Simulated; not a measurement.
This input was run:

```
crystal:
  lattice:
    - [3.5496977691, 0.0, 0.0]
    - [0.0, 5.0200307274, 0.0]
    - [0.0, 0.0, 22.5300460911]
  atoms:
    - { symbol: "Y", position: [0.0, 0.5, 0.3310368186] }
    - { symbol: Au, position: [0.5, 0.0, 0.3437934538] }
    - { symbol: "Y", position: [0.0, 0.0, 0.4467858652] }
    - { symbol: Au, position: [0.5, 0.5, 0.4365644044] }
    - { symbol: "Y", position: [0.0, 0.5, 0.553214133] }
    - { symbol: Au, position: [0.5, 0.0, 0.5634356] }
    - { symbol: "Y", position: [0.0, 0.0, 0.6689631877] }
    - { symbol: Au, position: [0.5, 0.5, 0.6562065373] }
basis:
  ecutwfc: 420
kpoints:
  mp_grid: { grid: [10, 7, 1] }
  band_path:
    path: [[0.5, 0, 0], [0, 0, 0], [0, 0.5, 0], [0.5, 0.5, 0], [0, 0, 0]]
    npoints: 12
hamiltonian:
  xc: pbesol
scf:
  occupations: { method: gaussian, width: 0.1 }
  n_extra_bands: 44
output:
  forces: true
  eigenvalues: true
  populations: true
  fatbands: true
  write_density: true
  write_potential: true
  elf: true
  volumetric_format: npy
magnetization:
  noncollinear: true
  spin_orbit: true
efield:
  axis: 3
  dipole_correction: true
  ramp_width: 0.04
```

Launched with:
```bash
dft run input.yaml --threads 2 --pin off --max-ram 5632MiB --backend cpu --events-out ev --progress --plain --runs-dir out
```

Predict the main features of the band structure. The path is X–Γ–Y–S–Γ.

A metal: 10 spinor bands cross the Fermi level along this path (the two partners of a degenerate pair count as two). Bands cross the Fermi level on every line of the path. At X the nearest levels lie 0.50 eV below and 0.49 eV above the Fermi level.

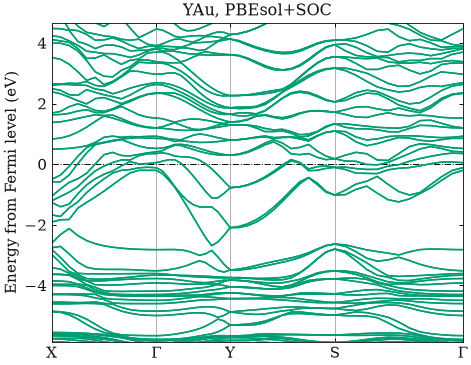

Band structure. Energies are counted from the Fermi level.

Cost: the PBEsol single point with spin-orbit coupling behind this (8 atoms in its input) took 27 min on 2 threads of Arm Neoverse V1, with a peak memory of 4.6 GiB. The host was shared with other jobs. The program was a development build.
